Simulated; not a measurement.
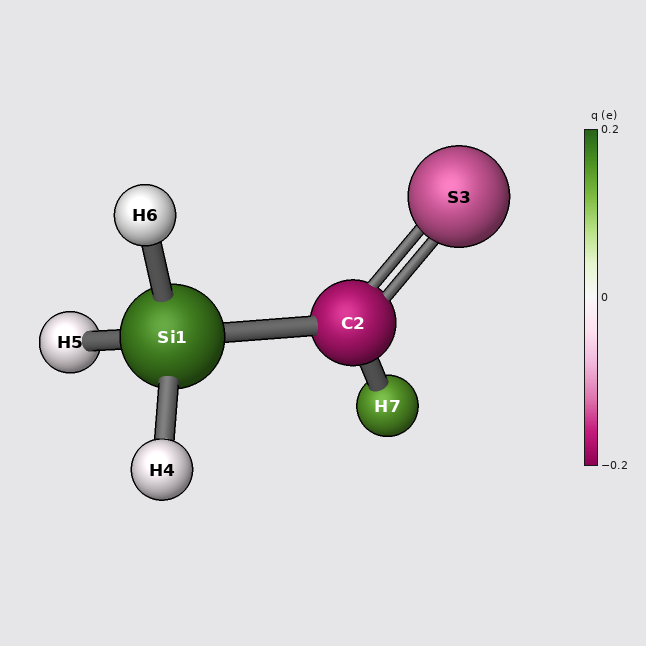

Atoms are coloured by their Mulliken charges. The geometry was computed by an optimisation with PBE0-D4/def2-TZVP. No frequency run is at hand to confirm it as a minimum. Level of theory: RKS PBE0-D4/def2-TZVP.

Which atom carries the highest charge (most positive or least negative)?

Answer. Si1 (0.17 e).

And the lowest?

Answer. C2 (−0.17 e).

Give the Mulliken charges atom by atom.

| atom | value (e) |
| --- | --- |
| Si1 | 0.17 |
| C2 | −0.17 |
| S3 | −0.13 |
| H4 | −0.01 |
| H5 | −0.01 |
| H6 | 0.00 |
| H7 | 0.15 |

Mulliken values depend strongly on the basis set and can even reverse the polarity of a bond.

Run time: the PBE0-D4/def2-TZVP relaxation behind this (7 atoms in its input) took 67 s of wall time on 2 threads of Arm Neoverse V1. The host was shared, and the program was a development build.
